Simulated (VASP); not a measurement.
# XPS shifts in CsAl20

Wanted: the chemical shifts that photoemission would resolve in CsAl20.

Program: VASP 6.6.1. Level of theory: PBE; plane waves and PAW (Cs_sv, Al), in the first sound run; inputs show where later runs differ. Results are calculated unless marked as measured.

### 1. The starting structure

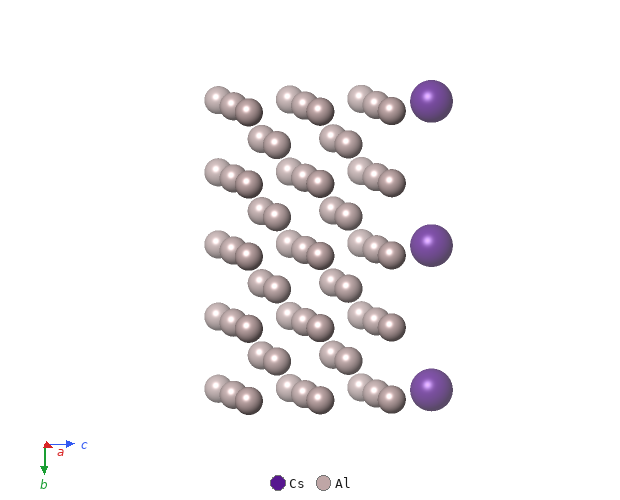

Start, viewed from the side, with the c axis across the page; caesium purple, aluminium light grey. 1×2×1 cells are drawn. Some periodic images of atoms are drawn too.

The cell holds 21 atoms: 1 Cs and 20 Al. Cell: a = 8.080 Å, b = 5.713 Å, c = 23.213 Å, α = 90.0°, β = 90.0°, γ = 90.0°. It derives from Al. Adsorbate: added Cs, site longbridge, coverage in monolayers 0.25, cell 2x2, faces one. Regions: adsorbate, 1 atom (1 Cs); layer 1, 4 atoms (4 Al); layer 2, 4 atoms (4 Al); layer 3, 4 atoms (4 Al); other layers, 8 atoms (8 Al). Vacuum lies along c.

### 2. Relaxation

The free atoms are relaxed first inside the given cell, which is kept (ISIF = 0), since local probes depend on the positions.

INCAR

```
SYSTEM = CsAl20
PREC = Normal
ENCUT = 330
EDIFF = 1E-05
NELM = 100
ISMEAR = 0
SIGMA = 0.1
LREAL = Auto
ALGO = Fast
GGA = PE
NBANDS = 55
LWAVE = .FALSE.
LCHARG = .FALSE.
NCORE = 8
IBRION = 2
NSW = 50
ISIF = 0
EDIFFG = -0.05
```

POSCAR

```
CsAl20
1.0
    8.0800000000      0.0000000000      0.0000000000
    0.0000000000      5.7134227920      0.0000000000
    0.0000000000      0.0000000000     23.2134227920
Cs Al
1 20
Selective dynamics
Direct
    0.2502972220      0.0000000000      0.6769110670  T T T
    0.0000000000      0.0000000000      0.5692147560  T T T
    0.5000000000      0.0000000000      0.5692147560  T T T
    0.0000000000      0.5000000000      0.5692147560  T T T
    0.5000000000      0.5000000000      0.5692147560  T T T
    0.2500000000      0.2500000000      0.5076833000  T T T
    0.7500000000      0.2500000000      0.5076833000  T T T
    0.2500000000      0.7500000000      0.5076833000  T T T
    0.7500000000      0.7500000000      0.5076833000  T T T
    0.0000000000      0.0000000000      0.4461518450  F F F
    0.5000000000      0.0000000000      0.4461518450  F F F
    0.0000000000      0.5000000000      0.4461518450  F F F
    0.5000000000      0.5000000000      0.4461518450  F F F
    0.2500000000      0.2500000000      0.3846203890  F F F
    0.7500000000      0.2500000000      0.3846203890  F F F
    0.2500000000      0.7500000000      0.3846203890  F F F
    0.7500000000      0.7500000000      0.3846203890  F F F
    0.0000000000      0.0000000000      0.3230889330  F F F
    0.5000000000      0.0000000000      0.3230889330  F F F
    0.0000000000      0.5000000000      0.3230889330  F F F
    0.5000000000      0.5000000000      0.3230889330  F F F
```

KPOINTS

```
Automatic mesh
0
Gamma
3 3 1
0 0 0
```

Potentials, in the order of the species: Cs_sv and Al (PBE family, release 64).

Command:

```
$ mpirun -np 8 vasp_std
```

Log:

```text
[banner, memory and clock lines left out]
running    8 mpi-ranks, on    1 nodes
 distrk:  each k-point on    8 cores,    1 groups
 distr:  one band on    8 cores,    1 groups

 POSCAR found type information on POSCAR CsAl
 POSCAR found :  2 types and      21 ions
|                                                                             |
|           W    W    AA    RRRRR   N    N  II  N    N   GGGG   !!!           |
|           W    W   A  A   R    R  NN   N  II  NN   N  G    G  !!!           |
|           W    W  A    A  R    R  N N  N  II  N N  N  G       !!!           |
|           W WW W  AAAAAA  RRRRR   N  N N  II  N  N N  G  GGG   !            |
|           WW  WW  A    A  R   R   N   NN  II  N   NN  G    G                |
|           W    W  A    A  R    R  N    N  II  N    N   GGGG   !!!           |
|                                                                             |
|     For optimal performance we recommend to set                             |
|       NCORE = 2 up to number-of-cores-per-socket                            |
|     NCORE specifies how many cores store one orbital (NPAR=cpu/NCORE).      |
|     This setting can greatly improve the performance of VASP for DFT.       |
|     The default, NCORE=1 might be grossly inefficient on modern             |
|     multi-core architectures or massively parallel machines. Do your        |
|     Unfortunately you need to use the default for GW and RPA                |
|     calculations (for HF NCORE is supported but not extensively tested      |
|     yet).                                                                   |
|                                                                             |

 LDA part: xc-table for (Slater+PW92), standard interpolation
 POSCAR, INCAR and KPOINTS ok, starting setup
 FFT: planning ... GRIDC
 FFT: planning ... GRID_SOFT
 FFT: planning ... GRID
 WAVECAR not read
 entering main loop
       N       E                     dE             d eps       ncg     rms          rms(c)
DAV:   1     0.222589497901E+03    0.22259E+03   -0.16248E+04   440   0.619E+02
DAV:   2    -0.502673271958E+02   -0.27286E+03   -0.25918E+03   592   0.138E+02
DAV:   3    -0.755721418827E+02   -0.25305E+02   -0.24831E+02   568   0.394E+01
DAV:   4    -0.763637169537E+02   -0.79158E+00   -0.79038E+00   576   0.869E+00
DAV:   5    -0.764152610663E+02   -0.51544E-01   -0.51542E-01   688   0.214E+00    0.680E+00
RMM:   6    -0.720859698012E+02    0.43293E+01   -0.72667E+00   446   0.283E+00    0.359E+00
RMM:   7    -0.714273657127E+02    0.65860E+00   -0.18184E+00   462   0.227E+00    0.172E+00
RMM:   8    -0.711998122863E+02    0.22755E+00   -0.93432E-01   503   0.159E+00    0.670E-01
RMM:   9    -0.711873629032E+02    0.12449E-01   -0.16412E-01   545   0.789E-01    0.507E-01
RMM:  10    -0.711580016697E+02    0.29361E-01   -0.60177E-02   506   0.475E-01    0.239E-01
RMM:  11    -0.711574892179E+02    0.51245E-03   -0.23614E-02   550   0.286E-01    0.163E-01
RMM:  12    -0.711622994925E+02   -0.48103E-02   -0.14680E-02   499   0.224E-01    0.735E-02
RMM:  13    -0.711646249439E+02   -0.23255E-02   -0.47761E-03   580   0.124E-01    0.523E-02
RMM:  14    -0.711676741733E+02   -0.30492E-02   -0.14656E-03   454   0.893E-02    0.221E-02
RMM:  15    -0.711684598620E+02   -0.78569E-03   -0.69401E-04   445   0.487E-02    0.148E-02
RMM:  16    -0.711688687076E+02   -0.40885E-03   -0.30511E-04   382   0.293E-02    0.878E-03
RMM:  17    -0.711693330758E+02   -0.46437E-03   -0.13085E-04   364   0.171E-02    0.498E-03
RMM:  18    -0.711696483425E+02   -0.31527E-03   -0.73126E-05   344   0.125E-02    0.280E-03
RMM:  19    -0.711699025412E+02   -0.25420E-03   -0.57462E-05   330   0.954E-03    0.166E-03
RMM:  20    -0.711699868740E+02   -0.84333E-04   -0.15446E-05   291   0.611E-03    0.202E-03
RMM:  21    -0.711700156932E+02   -0.28819E-04   -0.57285E-06   242   0.421E-03    0.146E-03
RMM:  22    -0.711700289159E+02   -0.13223E-04   -0.30908E-06   227   0.352E-03    0.105E-03
RMM:  23    -0.711700327042E+02   -0.37883E-05   -0.11899E-06   195   0.291E-03
   1 F= -.71170033E+02 E0= -.71151072E+02  d E =-.711700E+02
 curvature:   0.00 expect dE= 0.000E+00 dE for cont linesearch  0.000E+00
 trial: gam= 0.00000 g(F)=  0.184E+00 g(S)=  0.000E+00 ort = 0.000E+00 (trialstep = 0.100E+01)
 search vector abs. value=  0.184E+00
 bond charge predicted
       N       E                     dE             d eps       ncg     rms          rms(c)
DAV:   1    -0.713152323363E+02   -0.14520E+00   -0.33016E+00   560   0.441E+00    0.299E-01
RMM:   2    -0.713232439066E+02   -0.80116E-02   -0.11639E-01   488   0.909E-01    0.902E-02
RMM:   3    -0.713240095333E+02   -0.76563E-03   -0.16321E-02   507   0.387E-01    0.736E-02
RMM:   4    -0.713242690525E+02   -0.25952E-03   -0.33522E-03   560   0.171E-01    0.768E-02
RMM:   5    -0.713242889101E+02   -0.19858E-04   -0.46298E-04   538   0.635E-02    0.743E-02
RMM:   6    -0.713242859417E+02    0.29684E-05   -0.87885E-05   384   0.281E-02
   2 F= -.71324286E+02 E0= -.71306660E+02  d E =-.154253E+00
[...]
3 F= -.71458594E+02 E0= -.71443943E+02  d E =-.288562E+00
[...]
4 F= -.71458852E+02 E0= -.71444045E+02  d E =-.288819E+00
[...]
5 F= -.71474062E+02 E0= -.71459302E+02  d E =-.152107E-01
[...]
6 F= -.71480123E+02 E0= -.71465468E+02  d E =-.212708E-01
[...]
7 F= -.71480159E+02 E0= -.71465492E+02  d E =-.213070E-01
[...]
8 F= -.71482548E+02 E0= -.71467751E+02  d E =-.238887E-02
 trial-energy change:   -0.002389  1 .order   -0.002453   -0.002912   -0.001993
 step:   5.5142(harm=  5.5142)  dis= 0.00887  next Energy=   -71.484771 (dE=-0.461E-02)
 bond charge predicted
       N       E                     dE             d eps       ncg     rms          rms(c)
DAV:   1    -0.714849262442E+02   -0.23840E-02   -0.15536E-01   454   0.128E+00    0.120E-01
RMM:   2    -0.714848520961E+02    0.74148E-04   -0.66979E-03   452   0.276E-01    0.507E-02
RMM:   3    -0.714849668356E+02   -0.11474E-03   -0.15867E-03   490   0.131E-01    0.467E-02
RMM:   4    -0.714848884078E+02    0.78428E-04   -0.32047E-04   502   0.600E-02    0.478E-02
RMM:   5    -0.714848932071E+02   -0.47993E-05   -0.51979E-05   388   0.247E-02
   9 F= -.71484893E+02 E0= -.71469843E+02  d E =-.473442E-02
 curvature:  -3.21 expect dE=-0.124E-02 dE for cont linesearch -0.507E-04
 trial: gam= 0.12539 g(F)=  0.387E-03 g(S)=  0.000E+00 ort = 0.175E-03 (trialstep = 0.250E+01)
 search vector abs. value=  0.462E-03
 reached required accuracy - stopping structural energy minimisation
```

It took 25 s on 8 MPI ranks of Intel Xeon 6975P-C (Granite Rapids), shared host; peak memory 1.1 GiB.

Lines that name or quote the potential files are left out of all logs, and their timing lines are given in words.

Parts of OUTCAR (step 2):

```text
ion  position               nearest neighbor table
   1  0.250  0.000  0.677-   3 3.21   2 3.22
   2  0.000  0.000  0.569-  10 2.86   4 2.86   4 2.86   8 2.86   9 2.86   6 2.86   7 2.86   1 3.22

  LATTYP: Found a simple orthorhombic cell.
 ALAT       =     5.7134227920
 B/A-ratio  =     1.4142135624
 C/A-ratio  =     4.0629625423

 Subroutine GETGRP returns: Found  2 space group operations
 (whereof  2 operations were pure point group operations)

The static configuration has the point symmetry C_1h.

 Found      4 irreducible k-points:

   k-points           NKPTS =      4   k-points in BZ     NKDIM =      4   number of bands    NBANDS=     55

   dimension x,y,z NGX =    36 NGY =   28 NGZ =  108
   dimension x,y,z NGXF=    72 NGYF=   56 NGZF=  216

   ENCUT  =  330.0 eV  24.25 Ry    4.92 a.u.  11.97  8.46 34.38*2*pi/ulx,y,z

   NELECT =      69.0000    total number of electrons

 k-points in reciprocal lattice and weights: Automatic mesh
   0.00000000  0.00000000  0.00000000       0.111
   0.33333333  0.00000000  0.00000000       0.222
   0.00000000  0.33333333  0.00000000       0.222
   0.33333333  0.33333333  0.00000000       0.444

 average (electrostatic) potential at core
       1 -52.5291       2 -79.6164       3 -79.6161       4 -79.7365       5 -79.7363
       6 -79.6699       7 -79.6144       8 -79.6699       9 -79.6144      10 -79.6118
      11 -79.6118      12 -79.6381      13 -79.6382      14 -79.6846      15 -79.6640
      16 -79.6846      17 -79.6640      18 -79.8486      19 -79.8486      20 -79.8534
      21 -79.8534

 E-fermi :   0.7914

 k-point     1 :       0.0000    0.0000    0.0000
  band No.  band energies     occupation
    ...
     31      -0.1379      2.00000
     32      -0.0323      2.00000
     33       0.1018      2.00000
     34       0.1852      2.00000
     35       0.8147      0.74210
     36       1.1866      0.00000
     37       1.2704      0.00000
     38       1.5221      0.00000
     39       1.5650      0.00000
     40       1.6052      0.00000
    ...

 k-point     2 :       0.3333    0.0000    0.0000
  band No.  band energies     occupation
    ...
     31      -0.1137      2.00000
     32       0.0139      2.00000
     33       0.3321      2.00000
     34       0.6779      1.89153
     35       0.7178      1.70178
     36       0.8477      0.42561
     37       0.9691      0.01195
     38       1.1863      0.00000
     39       1.4517      0.00000
     40       1.6802      0.00000
    ...

 k-point     3 :       0.0000    0.3333    0.0000
  band No.  band energies     occupation
    ...
     31       0.3253      2.00000
     32       0.4450      2.00000
     33       0.5013      1.99996
     34       0.5149      1.99991
     35       0.5651      1.99863
     36       1.2951      0.00000
     37       1.6789      0.00000
     38       1.7083      0.00000
     39       1.9048      0.00000
     40       1.9256      0.00000
    ...

  energy-cutoff  :      330.00
  volume of cell :     1071.64
      direct lattice vectors                 reciprocal lattice vectors
     8.080000000  0.000000000  0.000000000     0.123762376  0.000000000  0.000000000
     0.000000000  5.713422792  0.000000000     0.000000000  0.175026431  0.000000000
     0.000000000  0.000000000 23.213422792     0.000000000  0.000000000  0.043078524

 POSITION                                       TOTAL-FORCE (eV/Angst)
 -----------------------------------------------------------------------------------
      2.02130      0.00000     15.83163        -0.000676      0.000000     -0.043792
      7.98825      0.00000     13.02793        -0.016472      0.000000      0.017197
      4.13199      0.00000     13.02782         0.016007      0.000000      0.016512
      0.00928      2.85671     13.12648        -0.031927      0.000000     -0.013131
      4.03097      2.85671     13.12635         0.030764      0.000000     -0.012543
      2.01998      1.42614     11.80325         0.000403     -0.018159     -0.030538
      6.06000      1.45987     11.75788         0.000637      0.007597     -0.005913
      2.01998      4.28728     11.80325         0.000403      0.018159     -0.030538
      6.06000      4.25356     11.75788         0.000637     -0.007597     -0.005913
      0.00000      0.00000     10.35671         0.021281      0.000000     -0.383012
      4.04000      0.00000     10.35671        -0.021300      0.000000     -0.383308
      0.00000      2.85671     10.35671         0.120386      0.000000     -0.163519
      4.04000      2.85671     10.35671        -0.120461      0.000000     -0.163742
      2.02000      1.42836      8.92836         0.000037      0.014184     -0.090370
      6.06000      1.42836      8.92836         0.000035     -0.051119     -0.153320
      2.02000      4.28507      8.92836         0.000037     -0.014184     -0.090370
      6.06000      4.28507      8.92836         0.000035      0.051119     -0.153320
      0.00000      0.00000      7.50000        -0.029111      0.000000      0.431498
      4.04000      0.00000      7.50000         0.029198      0.000000      0.431558
      0.00000      2.85671      7.50000         0.026659      0.000000      0.413261
      4.04000      2.85671      7.50000        -0.026573      0.000000      0.413303
 -----------------------------------------------------------------------------------
    total drift:                               -0.000268      0.000000     -0.014716

  FREE ENERGIE OF THE ION-ELECTRON SYSTEM (eV)
  ---------------------------------------------------
  free  energy   TOTEN  =       -71.4848932071 eV

  energy  without entropy=      -71.4547934744  energy(sigma->0) =      -71.46984334

 reached required accuracy - stopping structural energy minimisation

[... 1 further part left out ...]
```

CONTCAR:

```
CsAl20
   1.00000000000000
     8.0800000000000001    0.0000000000000000    0.0000000000000000
     0.0000000000000000    5.7134227920000002    0.0000000000000000
     0.0000000000000000    0.0000000000000000   23.2134227919999994
  Cs              Al
     1    20
Selective dynamics
Direct
     0.2501614601932036    0.0000000000000000    0.6820033651200097   T   T   T
     0.9886441877906511    0.0000000000000000    0.5612238042823420   T   T   T
     0.5113844417509311    0.0000000000000000    0.5612191494142222   T   T   T
     0.0011485826587330    0.5000000000000000    0.5654692701233065   T   T   T
     0.4988828948709060    0.5000000000000000    0.5654637141463159   T   T   T
     0.2499981422351009    0.2496120684284382    0.5084667099389688   T   T   T
     0.7500000721386062    0.2555152134884545    0.5065119806186423   T   T   T
     0.2499981422351009    0.7503879315715617    0.5084667099389688   T   T   T
     0.7500000721386062    0.7444847865115456    0.5065119806186423   T   T   T
     0.0000000000000000    0.0000000000000000    0.4461518450000028   F   F   F
     0.5000000000000000    0.0000000000000000    0.4461518450000028   F   F   F
     0.0000000000000000    0.5000000000000000    0.4461518450000028   F   F   F
     0.5000000000000000    0.5000000000000000    0.4461518450000028   F   F   F
     0.2500000000000000    0.2500000000000000    0.3846203889999984   F   F   F
     0.7500000000000000    0.2500000000000000    0.3846203889999984   F   F   F
     0.2500000000000000    0.7500000000000000    0.3846203889999984   F   F   F
     0.7500000000000000    0.7500000000000000    0.3846203889999984   F   F   F
     0.0000000000000000    0.0000000000000000    0.3230889330000011   F   F   F
     0.5000000000000000    0.0000000000000000    0.3230889330000011   F   F   F
     0.0000000000000000    0.5000000000000000    0.3230889330000011   F   F   F
     0.5000000000000000    0.5000000000000000    0.3230889330000011   F   F   F
```

This run has no spin polarisation. The run keeps the 2 symmetry operations of its start, so it cannot find a distortion of lower symmetry.

Relaxation path:

| step | energy less that of the first step (eV) | largest force (eV/Å) |
| --- | --- | --- |
| 1 | 0.0000 | 1.2136 |
| 2 | -0.1543 | 0.8483 |
| 3 | -0.2886 | 0.4409 |
| 4 | -0.2888 | 0.4417 |
| 5 | -0.3040 | 0.4374 |
| 6 | -0.3101 | 0.4311 |
| 7 | -0.3101 | 0.4317 |
| 8 | -0.3125 | 0.4311 |
| 9 | -0.3149 | 0.4325 |

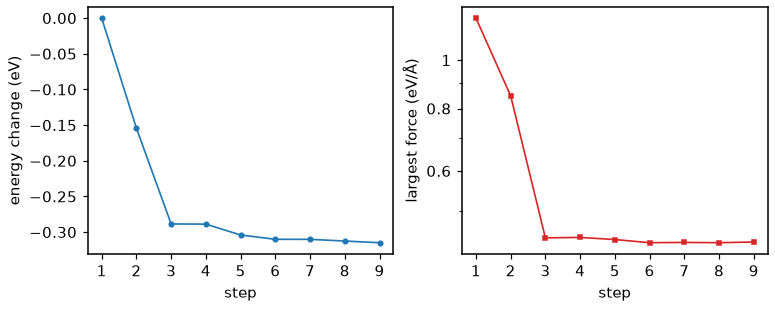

Energy and largest force along the relaxation.

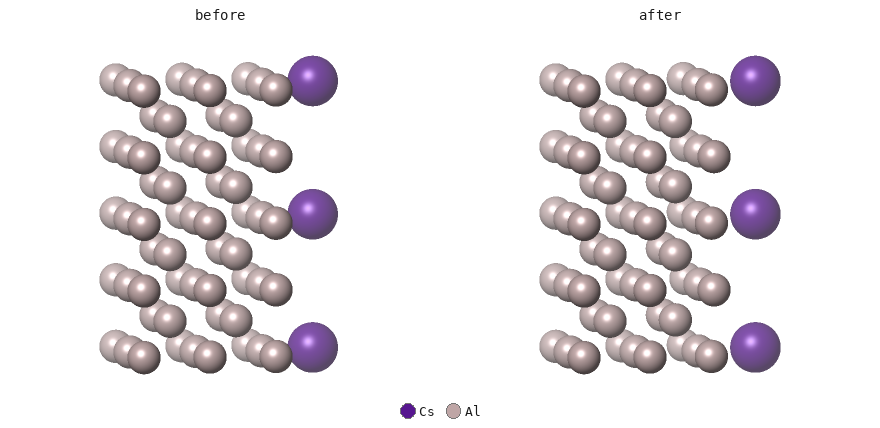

Before and after, at one scale.

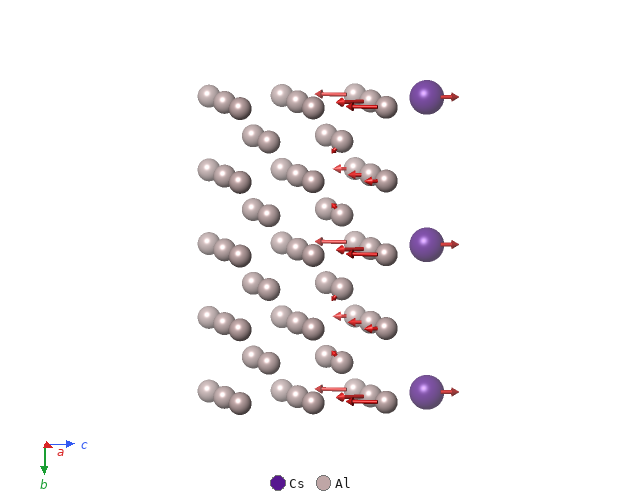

Displacements in the relaxation, exaggerated; the longest in the cell stands for 0.21 Å. 1×2×1 cells are drawn. Some periodic images of atoms are drawn too.

The atoms that moved most (Å):

| atom | dx | dy | dz | length |
| --- | --- | --- | --- | --- |
| Al3 | 0.092 | 0.000 | -0.186 | 0.207 |
| Al2 | -0.092 | 0.000 | -0.185 | 0.207 |
| Cs1 | -0.001 | 0.000 | 0.118 | 0.118 |
| Al5 | -0.009 | 0.000 | -0.087 | 0.088 |
| Al4 | 0.009 | 0.000 | -0.087 | 0.087 |
| Al7 | 0.000 | 0.032 | -0.027 | 0.042 |
| Al9 | 0.000 | -0.032 | -0.027 | 0.042 |
| Al8 | 0.000 | 0.002 | 0.018 | 0.018 |

Final coordinates:

```
Cs Al
1.0
     8.08000    0.00000    0.00000
     0.00000    5.71342    0.00000
     0.00000    0.00000   23.21342
Cs Al
1 20
Direct
  0.25016 0.00000 0.68200
  0.98864 0.00000 0.56122
  0.51138 0.00000 0.56122
  0.00115 0.50000 0.56547
  0.49888 0.50000 0.56546
  0.25000 0.24961 0.50847
  0.75000 0.25552 0.50651
  0.25000 0.75039 0.50847
  0.75000 0.74448 0.50651
  0.00000 0.00000 0.44615
  0.50000 0.00000 0.44615
  0.00000 0.50000 0.44615
  0.50000 0.50000 0.44615
  0.25000 0.25000 0.38462
  0.75000 0.25000 0.38462
  0.25000 0.75000 0.38462
  0.75000 0.75000 0.38462
  0.00000 0.00000 0.32309
  0.50000 0.00000 0.32309
  0.00000 0.50000 0.32309
  0.50000 0.50000 0.32309
```

This step gave:

| Quantity | Value |
| --- | --- |
| free energy (TOTEN) | -71.4849 eV |
| energy at zero smearing | -71.4698 eV |
| Fermi energy | 0.7914 eV |

The forces on the free atoms are under 0.05 eV/Å, while the fixed ones keep up to 0.43 eV/Å.

(Part 1 of 3 ends here.)

[Lines on the potential files, build, host, timing and source positions are cut from VASP's logs without a mark.]

[Logs are printed without paths, hosts, clocks, repeated set-up lines and the standing remarks that a program may print on its own settings, such as how far it seeks lower states.]

[Hosts, paths, dates, database ids (printed as entryN), source tags and the programs' standing remarks are cut or masked in the printed files.]
